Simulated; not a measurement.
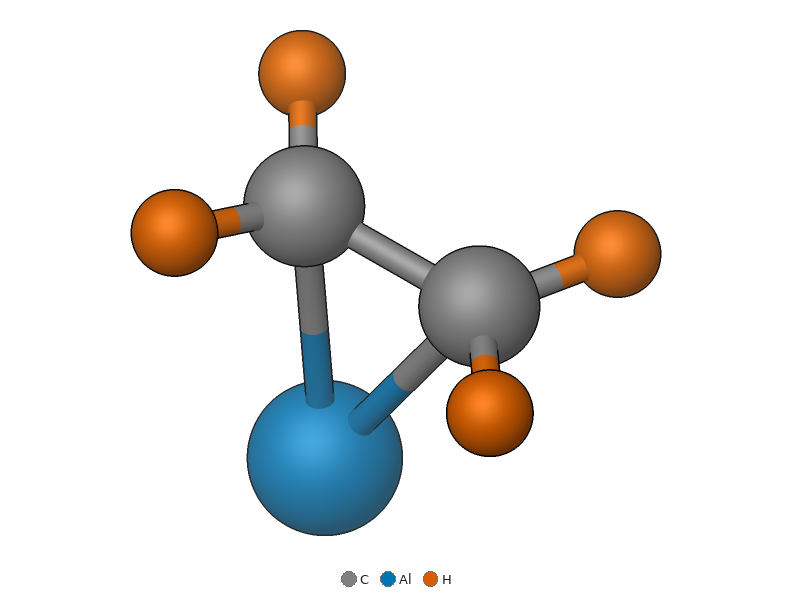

Simulated data, not a measurement (program: the program).

Rendered structure (ball-and-stick style). Every bond is drawn as one stick, whatever its order.

State: neutral, doublet.

Identify the structure.

It has 7 atoms: 2 carbon, 4 hydrogen and 1 aluminium (C2H4Al). This geometry has C2v symmetry. It is an open-shell species.

Run time: the PBE0-D4/def2-TZVP run behind this (7 atoms in its input) took 9 s of wall time on 2 threads of AMD EPYC 9R45. The host was shared, so the time is rough. The program was a development build.
